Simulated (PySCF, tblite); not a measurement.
**C₃H₁₁GaN₂Si₂: geometry, infrared bands and NMR shifts**

Wanted: the infrared bands and NMR shifts of C₃H₁₁GaN₂Si₂ (`C#C[SiH2][N]([SiH3])[GaH][NH]C`), by calculation.

Programs: tblite 0.8.0 and PySCF 2.14.0, with density-fitted response routines of our own. Each step states its level of theory. These are calculated values for one molecule in the gas phase, unless marked as measured. Atoms count from 0, in the outputs and in this text.

### Step 1. The molecule as given

19 atoms, charge 0, multiplicity 1; geometry from: force field or distance geometry start.

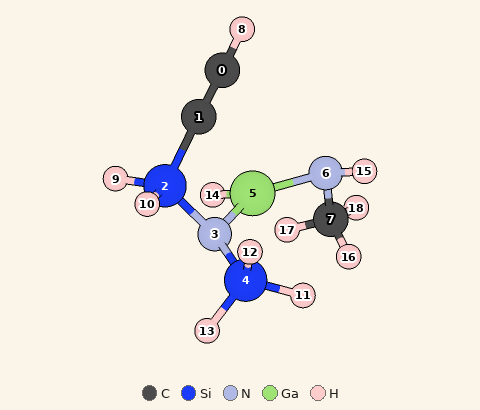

As it starts; carbon dark grey, silicon blue, nitrogen light blue, gallium green, hydrogen pink, atoms numbered; sticks join atoms by distance.

### Step 2. Relaxing the molecule with GFN2-xTB

Job settings and geometry (Å):

```
{"job": {"kind": "relax", "xc": "GFN2-xTB", "basis": "xTB"}, "charge": 0, "multiplicity": 1}
C     -1.665000     2.546400     1.642500
C     -1.859000     1.835900     0.663300
Si    -2.144600     0.761700    -0.762200
N     -0.865800    -0.474700    -0.792600
Si    -1.461600    -2.058500    -0.196900
Ga     0.654000     0.385000    -0.273600
N      2.294000     0.380400     0.821300
C      3.174800    -0.343400    -0.055200
H     -1.527500     3.176800     2.502900
H     -2.039100     1.621700    -1.963500
H     -3.491600     0.156300    -0.638700
H     -0.312400    -2.758200     0.397100
H     -2.513100    -1.896300     0.814900
H     -1.950000    -2.754600    -1.425000
H      1.225500     1.094800    -1.594600
H      2.334800    -0.098000     1.773300
H      2.987000    -1.427700     0.081800
H      2.904300    -0.060000    -1.095000
H      4.245200    -0.078300     0.092800
```

Command:

```
OMP_NUM_THREADS=1 python probes_run.py task.json out
```

This one command runs all jobs of the session in turn.

Standard output:

```text
step      E/eV     max force
  0    -611.32749    3.473
  1    -611.42535    6.702
  2    -611.57353    2.493
  3    -611.64255    0.637
  4    -611.67111    0.491
  5    -611.73605    1.331
  6    -611.77927    1.254
  7    -611.84023    0.628
  8    -611.87731    0.349
  9    -611.89699    0.354
 10    -611.91589    0.377
 11    -611.93832    0.411
 12    -611.95871    0.286
 13    -611.97597    0.301
 14    -611.99022    0.306
 15    -612.00212    0.325
 16    -612.01165    0.273
 17    -612.01860    0.190
 18    -612.02362    0.175
 19    -612.02880    0.206
 20    -612.03562    0.236
 21    -612.04379    0.266
 22    -612.05275    0.218
 23    -612.06021    0.199
 24    -612.06438    0.169
 25    -612.06733    0.119
 26    -612.06972    0.119
 27    -612.07192    0.126
 28    -612.07420    0.143
 29    -612.07655    0.122
 30    -612.07877    0.128
 31    -612.08065    0.144
 32    -612.08212    0.116
 33    -612.08355    0.094
 34    -612.08535    0.098
 35    -612.08779    0.147
 36    -612.09033    0.155
 37    -612.09312    0.144
 38    -612.09596    0.140
 39    -612.09914    0.149
 40    -612.10263    0.194
 41    -612.10660    0.176
 42    -612.11062    0.204
 43    -612.11604    0.343
 44    -612.12060    0.212
 45    -612.12570    0.308
 46    -612.12977    0.199
 47    -612.13312    0.129
 48    -612.13539    0.136
 49    -612.13826    0.163
 50    -612.13966    0.223
 51    -612.14310    0.166
 52    -612.14598    0.110
 53    -612.14886    0.091
 54    -612.15121    0.113
 55    -612.15451    0.186
 56    -612.15932    0.214
 57    -612.16537    0.224
 58    -612.17082    0.211
 59    -612.16077    0.539
 60    -612.17604    0.112
 61    -612.17797    0.104
 62    -612.18181    0.151
 63    -612.18344    0.100
 64    -612.18593    0.107
 65    -612.19195    0.152
 66    -612.19774    0.251
 67    -612.20067    0.115
 68    -612.20422    0.109
 69    -612.20665    0.108
 70    -612.20747    0.225
 71    -612.21015    0.134
 72    -612.21219    0.142
 73    -612.21611    0.123
 74    -612.22149    0.345
 75    -612.22533    0.161
 76    -612.22858    0.110
 77    -612.23211    0.101
 78    -612.23356    0.096
 79    -612.23606    0.097
 80    -612.23782    0.116
 81    -612.23979    0.115
 82    -612.24227    0.124
 83    -612.24458    0.093
 84    -612.24660    0.104
 85    -612.24817    0.128
 86    -612.24972    0.126
 87    -612.25096    0.093
 88    -612.25239    0.145
 89    -612.25404    0.117
 90    -612.25593    0.150
 91    -612.25733    0.095
 92    -612.25816    0.078
 93    -612.25868    0.066
 94    -612.25916    0.059
 95    -612.25970    0.050
 96    -612.26027    0.057
 97    -612.26068    0.038
 98    -612.26096    0.039
 99    -612.26123    0.044
100    -612.26159    0.052
101    -612.26211    0.064
102    -612.26276    0.069
103    -612.26350    0.077
104    -612.26427    0.063
105    -612.26499    0.069
106    -612.26559    0.096
107    -612.26631    0.085
108    -612.26727    0.085
109    -612.26909    0.087
110    -612.27027    0.075
111    -612.27147    0.081
112    -612.27231    0.060
113    -612.27307    0.074
114    -612.27375    0.120
115    -612.27444    0.062
116    -612.27511    0.048
117    -612.27588    0.066
118    -612.27676    0.086
119    -612.27805    0.082
120    -612.27903    0.075
121    -612.27964    0.084
122    -612.28018    0.148
123    -612.28106    0.085
124    -612.28339    0.102
125    -612.28665    0.141
126    -612.28925    0.128
127    -612.29122    0.108
128    -612.29266    0.092
129    -612.29405    0.081
130    -612.29540    0.108
131    -612.29677    0.104
132    -612.29831    0.098
133    -612.30005    0.106
134    -612.30106    0.110
135    -612.30227    0.117
136    -612.30361    0.151
137    -612.30529    0.090
138    -612.30700    0.072
139    -612.30818    0.118
140    -612.30983    0.111
141    -612.31080    0.075
142    -612.31153    0.061
143    -612.31237    0.060
144    -612.31353    0.068
145    -612.31505    0.096
146    -612.31653    0.094
147    -612.31761    0.247
148    -612.31890    0.117
149    -612.32030    0.129
150    -612.32205    0.132
151    -612.32396    0.177
152    -612.32619    0.097
153    -612.32709    0.090
154    -612.32772    0.065
155    -612.32832    0.060
156    -612.32905    0.064
157    -612.32968    0.069
158    -612.33045    0.081
159    -612.33121    0.064
160    -612.33197    0.113
161    -612.33247    0.063
162    -612.33320    0.053
163    -612.33389    0.063
164    -612.33454    0.079
165    -612.33543    0.096
166    -612.33691    0.119
167    -612.33875    0.131
168    -612.34008    0.094
169    -612.34075    0.173
170    -612.34145    0.166
171    -612.34200    0.086
172    -612.34255    0.052
173    -612.34334    0.103
174    -612.34371    0.065
175    -612.34403    0.050
176    -612.34437    0.088
177    -612.34475    0.051
178    -612.34524    0.049
179    -612.34556    0.042
180    -612.34575    0.038
181    -612.34593    0.030
182    -612.34609    0.033
183    -612.34626    0.033
184    -612.34640    0.030
185    -612.34655    0.031
186    -612.34673    0.043
187    -612.34694    0.038
188    -612.34712    0.035
189    -612.34730    0.030
190    -612.34747    0.030
191    -612.34764    0.033
192    -612.34784    0.032
193    -612.34799    0.027
194    -612.34809    0.035
195    -612.34818    0.019
196    -612.34826    0.015
197    -612.34834    0.018
198    -612.34842    0.025
199    -612.34855    0.028
200    -612.34870    0.028
201    -612.34885    0.047
202    -612.34899    0.029
203    -612.34915    0.041
204    -612.34935    0.055
205    -612.34953    0.039
206    -612.34963    0.035
207    -612.34971    0.026
208    -612.34980    0.022
209    -612.34990    0.024
210    -612.35001    0.026
211    -612.35010    0.024
212    -612.35018    0.032
213    -612.35027    0.041
214    -612.35036    0.038
215    -612.35047    0.045
216    -612.35057    0.048
217    -612.35066    0.047
218    -612.35076    0.035
219    -612.35086    0.021
220    -612.35095    0.019
221    -612.35104    0.017
222    -612.35113    0.024
223    -612.35122    0.026
224    -612.35131    0.021
225    -612.35138    0.018
226    -612.35146    0.017
227    -612.35157    0.027
228    -612.35172    0.033
229    -612.35188    0.029
230    -612.35201    0.023
231    -612.35209    0.030
232    -612.35214    0.017
233    -612.35217    0.020
234    -612.35220    0.014
235    -612.35223    0.010
```

Relaxation path: (not every step is listed)

```
step  energy from step 0 (eV)  largest force (eV/Å)
   0                   0.0000                3.4731
   1                  -0.0979                6.7020
   2                  -0.2460                2.4934
   3                  -0.3151                0.6368
   4                  -0.3436                0.4913
   5                  -0.4086                1.3315
   6                  -0.4518                1.2541
   7                  -0.5127                0.6284
   8                  -0.5498                0.3492
  30                  -0.7513                0.1278
  52                  -0.8185                0.1100
  74                  -0.8940                0.3452
  96                  -0.9328                0.0570
 118                  -0.9493                0.0862
 140                  -0.9823                0.1107
 162                  -1.0057                0.0527
 184                  -1.0189                0.0301
 206                  -1.0221                0.0354
 228                  -1.0242                0.0333
 230                  -1.0245                0.0232
 231                  -1.0246                0.0305
 232                  -1.0246                0.0174
 233                  -1.0247                0.0197
 234                  -1.0247                0.0145
 235                  -1.0247                0.0100
```

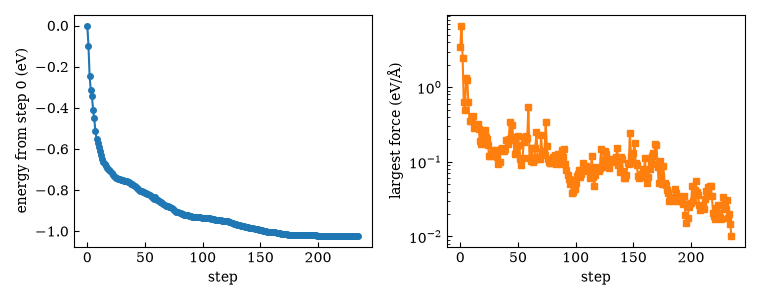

Energy and force, step by step.

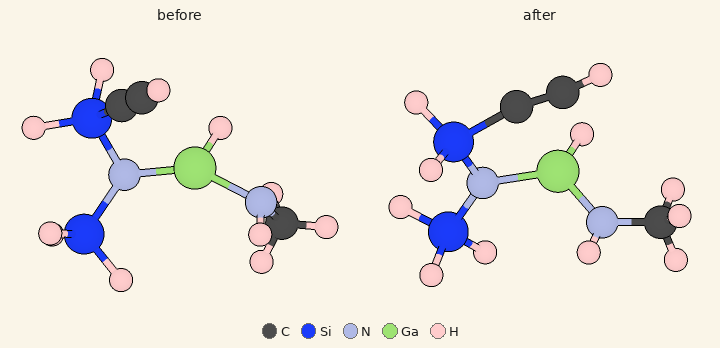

The geometry before (left) and after (right).

Distances of close pairs at the start and the end, largest changes first:

```
   bond  before (Å)  after (Å)  change (Å)
 Ga5–N6       1.972      1.824      -0.147
 N3–Ga5       1.822      1.901      +0.079
 C1–Si2       1.808      1.876      +0.068
Ga5–H14       1.605      1.541      -0.064
 N3–Si4       1.794      1.734      -0.060
 Si2–N3       1.779      1.722      -0.057
 N6–H15       1.066      1.014      -0.052
Si4–H13       1.494      1.470      -0.024
```

The next job starts from the end point, and lists it.

### Step 3. Vibrational analysis with GFN2-xTB

Job settings and geometry (Å):

```
{"job": {"kind": "ir", "xc": "GFN2-xTB", "basis": "xTB"}, "charge": 0, "multiplicity": 1}
C     -0.329653     2.695945     0.431862
C     -1.305404     1.981771     0.369847
Si    -2.450888     0.525118     0.077763
N     -1.257657    -0.556108    -0.531722
Si    -1.569054    -2.209906    -0.948959
Ga     0.459204     0.259844    -0.559110
N      1.680948    -0.271597     0.687330
C      3.073236     0.159873     0.751027
H      0.396270     3.456347     0.559030
H     -3.463210     0.904710    -0.915048
H     -3.047525     0.131206     1.360527
H     -0.357658    -2.726712    -1.600689
H     -1.880864    -2.984518     0.262598
H     -2.728401    -2.247164    -1.851246
H      1.015488     0.893071    -1.849362
H      1.433818    -0.840816     1.489244
H      3.758809    -0.694371     0.772964
H      3.290486     0.748573    -0.143832
H      3.272250     0.783983     1.630316
```

Standard output:

```text
mode    cm-1     km/mol
  1      23.7      0.32
  2      35.2      1.07
  3      48.2      0.36
  4      65.2      0.28
  5      77.4      2.05
  6      86.3      4.33
  7     117.2      2.07
  8     130.8      0.45
  9     144.2      6.43
 10     152.2     24.58
 11     187.3      3.51
 12     223.2     16.20
 13     294.1     16.22
 14     350.6     12.67
 15     386.4    105.52
 16     452.5      2.02
 17     499.1     27.18
 18     516.5     23.01
 19     524.6    156.97
 20     561.1     16.45
 21     578.7    111.81
 22     583.7    132.36
 23     611.0      3.41
 24     667.4     51.62
 25     675.4     23.16
 26     702.5    347.64
 27     754.1    191.08
 28     772.9     45.88
 29     781.1    278.08
 30     792.1    184.49
 31     819.6    747.15
 32    1014.2     46.74
 33    1026.0    519.13
 34    1083.6     65.13
 35    1102.6      0.50
 36    1302.6     32.66
 37    1412.2      5.08
 38    1481.9      3.15
 39    1499.9      3.57
 40    1707.4    334.96
 41    2145.4     17.58
 42    2166.1    180.12
 43    2179.1    199.29
 44    2187.9    195.18
 45    2194.2    669.59
 46    2213.7    376.15
 47    2890.6     65.95
 48    2920.0     89.72
 49    2954.6     28.83
 50    3270.3      0.61
 51    3356.4      6.84
```

The strongest bands and the atoms that carry them (share of the mass-weighted mode):

```
cm⁻¹  km/mol                                  atoms
 702   347.6            H9 29 %, H10 29 %, Si2 23 %
 781   278.1           H12 38 %, H13 21 %, H11 21 %
 820   747.1  H12 19 %, H13 18 %, Si4 15 %, N3 15 %
1026   519.1                      N3 77 %, Si2 11 %
1707   335.0                               H14 98 %
2179   199.3                               H11 90 %
2194   669.6            H10 59 %, H13 18 %, H9 17 %
2214   376.1                      H9 63 %, H10 29 %
```

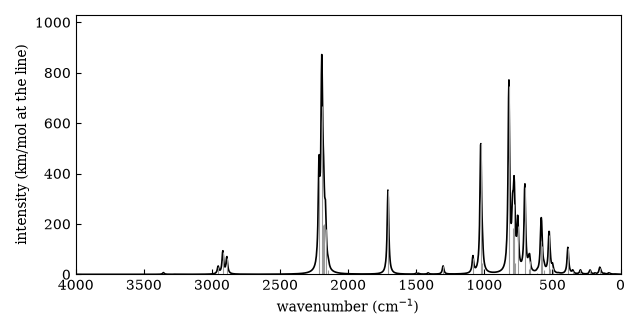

The infrared spectrum from these modes, unscaled. Lines are broadened to a width of 14 cm⁻¹ (Lorentzian).

### Step 4. Nuclear shieldings: PBE0/pcSseg-1

The job, as its differences from that of step 3:

```diff
@@ -1,2 +1,2 @@
-{"job": {"kind": "ir", "xc": "GFN2-xTB", "basis": "xTB"}, "charge": 0, "multiplicity": 1}
+{"job": {"kind": "nmr", "xc": "PBE0", "basis": "pcSseg-1"}, "charge": 0, "multiplicity": 1}
 C     -0.329653     2.695945     0.431862
```

With the program's defaults for keys left out, this is: GIAO PBE0/pcSseg-1 NMR shielding, non-relativistic, gas phase.

Standard output:

```text
coarse grid: 73216 points
cycle   1  E = -2733.0927268532  dE =  8.006e-02  |g| = 1.145e+00  |ddm| = 4.168e+00
cycle   2  E = -2732.8761667869  dE =  2.166e-01  |g| = 1.543e+00  |ddm| = 1.806e+00
cycle   3  E = -2733.2378009522  dE = -3.616e-01  |g| = 2.411e-01  |ddm| = 1.301e+00
cycle   4  E = -2733.2498867924  dE = -1.209e-02  |g| = 8.559e-02  |ddm| = 2.538e-01
cycle   5  E = -2733.2508716642  dE = -9.849e-04  |g| = 4.027e-02  |ddm| = 7.764e-02
cycle   6  E = -2733.2512645712  dE = -3.929e-04  |g| = 8.281e-03  |ddm| = 3.126e-02
cycle   7  E = -2733.2512776577  dE = -1.309e-05  |g| = 2.054e-03  |ddm| = 8.172e-03
cycle   8  E = -2733.2512786322  dE = -9.744e-07  |g| = 7.321e-04  |ddm| = 2.741e-03
final grid: 151848 points
cycle   9  E = -2733.2512539265  dE =  1.673e-07  |g| = 1.246e-03  |ddm| = 2.676e-03
cycle  10  E = -2733.2512531334  dE =  7.931e-07  |g| = 2.258e-03  |ddm| = 2.835e-03
cycle  11  E = -2733.2512542693  dE = -1.136e-06  |g| = 1.387e-04  |ddm| = 1.821e-03
cycle  12  E = -2733.2512542740  dE = -4.733e-09  |g| = 3.885e-05  |ddm| = 1.244e-04
cycle  13  E = -2733.2512542744  dE = -3.911e-10  |g| = 6.865e-06  |ddm| = 3.405e-05
converged SCF energy = -2733.2512542744

GIAO shielding tensors (ppm)
atom      isotropic    diamagn.    paramagn.     s11        s22        s33       span
  0 C       79.168     260.687    -181.519     -2.270      5.911    233.863    236.134
  1 C       80.889     269.727    -188.838    -26.538      2.050    267.156    293.694
  2 Si     405.788     881.603    -475.815    349.569    404.345    463.450    113.880
  3 N      260.918     336.942     -76.024    245.694    252.632    284.429     38.734
  4 Si     404.767     880.588    -475.821    362.185    378.363    473.752    111.567
  5 Ga    1449.687    2645.463   -1195.776   1267.255   1432.983   1648.822    381.567
  6 N      205.297     329.011    -123.713    154.253    212.240    249.398     95.145
  7 C      150.982     241.283     -90.301    124.661    142.857    185.428     60.767
  8 H       29.182      32.969      -3.787     23.579     25.656     38.309     14.730
  9 H       26.491      28.355      -1.864     23.335     23.644     32.494      9.159
 10 H       26.550      29.198      -2.648     23.392     23.728     32.529      9.137
 11 H       26.881      30.177      -3.296     22.760     25.908     31.973      9.213
 12 H       26.811      29.701      -2.890     22.940     24.644     32.849      9.909
 13 H       26.855      28.701      -1.846     22.977     24.666     32.922      9.945
 14 H       26.649      31.916      -5.267     20.641     21.418     37.888     17.247
 15 H       30.284      37.312      -7.029     21.636     29.610     39.604     17.968
 16 H       28.498      27.442       1.056     22.910     26.132     36.453     13.543
 17 H       28.717      29.730      -1.013     24.301     27.433     34.418     10.117
 18 H       28.553      28.378       0.175     22.966     26.434     36.259     13.293
```

It took 38 s on 1 thread of Intel Xeon 6975P-C, shared host; peak memory 0.97 GiB.

Shifts follow as δ = σ(reference) − σ, with reference shieldings (ppm) from runs at the same level and on the same kind of geometry: 1H TMS 31.72, 13C TMS 186.9, 29Si TMS 349.2, 15N NH3 267.7. The references are single molecules in the gas phase, so shifts against H2O, NH3, PH3, H3PO4 or CFCl3 are not on the usual liquid scales and can be off by tens of ppm. Atoms listed in one row are averaged.

```
        atoms                              environment  σ (ppm)  δ (ppm)
           C0                   terminal alkyne carbon     79.2    107.8
           C1                            alkyne carbon     80.9    106.0
           C7                methyl carbon bonded to N    151.0     35.9
      H9, H10     hydrogen on a silicon bonded to C, N    26.52     5.20
          H14           hydrogen on a Ga bonded to 2 N    26.65     5.07
H11, H12, H13        hydrogen on a silicon bonded to N    26.85     4.87
H16, H17, H18  hydrogen on a methyl carbon bonded to N    28.59     3.13
           H8     hydrogen on a terminal alkyne carbon    29.18     2.54
          H15   hydrogen on a nitrogen bonded to C, Ga    30.28     1.43
          Si4                 silicon bonded to N, 3 H    404.8    -55.6
          Si2              silicon bonded to C, N, 2 H    405.8    -56.6
           N6              nitrogen bonded to C, Ga, H    205.3     62.4
           N3              nitrogen bonded to Ga, 2 Si    260.9      6.8
          Ga5                      Ga bonded to 2 N, H     1450        –
```

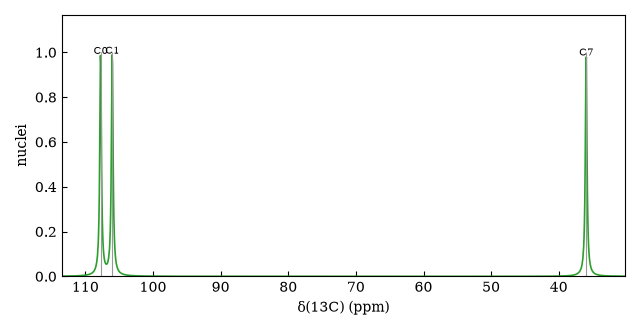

13C lines at the computed shifts, without couplings. Lines are broadened to a width of 0.29 ppm (Lorentzian).

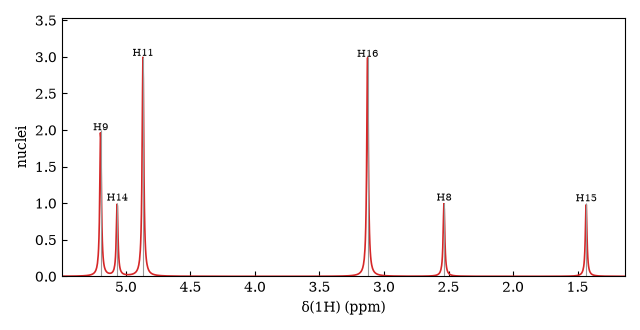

1H lines at the computed shifts, without couplings. Lines are broadened to a width of 0.02 ppm (Lorentzian).

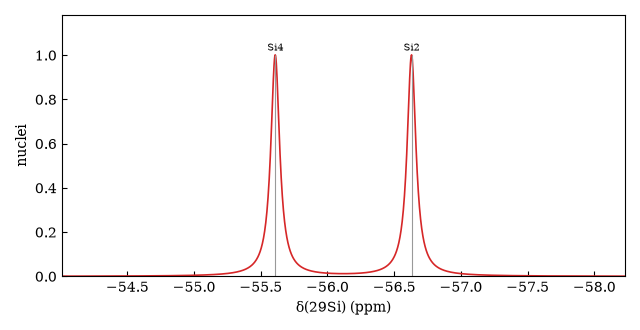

29Si lines at the computed shifts, without couplings. Lines are broadened to a width of 0.08 ppm (Lorentzian).

The run also stored atomic charges by several schemes (e):

```
atoms  Mulliken    IAO  Hirshfeld  ESP fit
   C0     -0.16  -0.17      -0.05    -0.31
   C1     -0.24  -0.30      -0.12    -0.19
  Si2      0.87   0.92       0.38     0.68
   N3     -1.16  -1.01      -0.39    -0.73
  Si4      0.64   0.74       0.33     0.45
  Ga5      0.91   0.72       0.43     0.71
   N6     -0.79  -0.63      -0.29    -0.67
   C7     -0.07  -0.28      -0.08    -0.05
```

Mulliken charges:

C0 -0.16; C1 -0.24; Si2 0.87; N3 -1.16; Si4 0.64; Ga5 0.91; N6 -0.79; C7 -0.07; H8 0.10; H9 -0.09; H10 -0.09; H11 -0.11; H12 -0.10; H13 -0.11; H14 -0.08; H15 0.18; H16 0.11; H17 0.11; H18 0.10

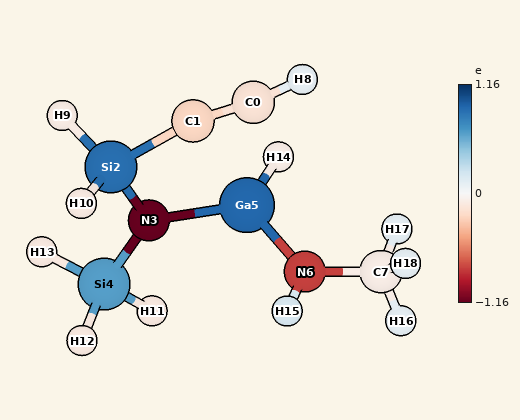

Mulliken charges, as colours on the atoms.

Mayer bond orders: C0–C1 2.52, C1–Si2 0.81, Si2–N3 1.03, N3–Si4 0.94, N3–Ga5 0.59, Ga5–N6 0.94, N6–C7 0.97.

### Step 5. Outcome

```
                                                              quantity                                   value
                             strongest single infrared mode (GFN2-xTB)                    820 cm⁻¹, 747 km/mol
                                          zero-point energy (GFN2-xTB)                           75.4 kcal/mol
                                13C shifts against TMS (PBE0/pcSseg-1)                  107.8, 106.0, 35.9 ppm
1H shifts against TMS (PBE0/pcSseg-1, means over atoms taken as alike)  5.20, 5.07, 4.87, 3.13, 2.54, 1.43 ppm
                               29Si shifts against TMS (PBE0/pcSseg-1)                        -55.6, -56.6 ppm
                                15N shifts against NH3 (PBE0/pcSseg-1)                           62.4, 6.8 ppm
                                      shieldings of Ga (PBE0/pcSseg-1)                          Ga5 1449.7 ppm
```

The optimisation took 235 steps and gained 1.025 eV; among the close pairs (by a distance rule), Ga5–N6 changed most, from 1.972 to 1.824 Å. No mode is imaginary among the 51: a minimum at this level. The strongest single mode, at 820 cm⁻¹, has its largest shares on H12, H13, Si4 and N3 (the list is cut at 4 atoms). GFN2-xTB is a fitted tight-binding method: band positions and strengths are rough. Its intensities can rank the bands wrongly. At PBE0/pcSseg-1: The largest span, 382 ppm, is at Ga5, where the paramagnetic term is -1196 ppm. Spin-orbit coupling is left out, which matters for shieldings and couplings at and beside the heavy atoms.
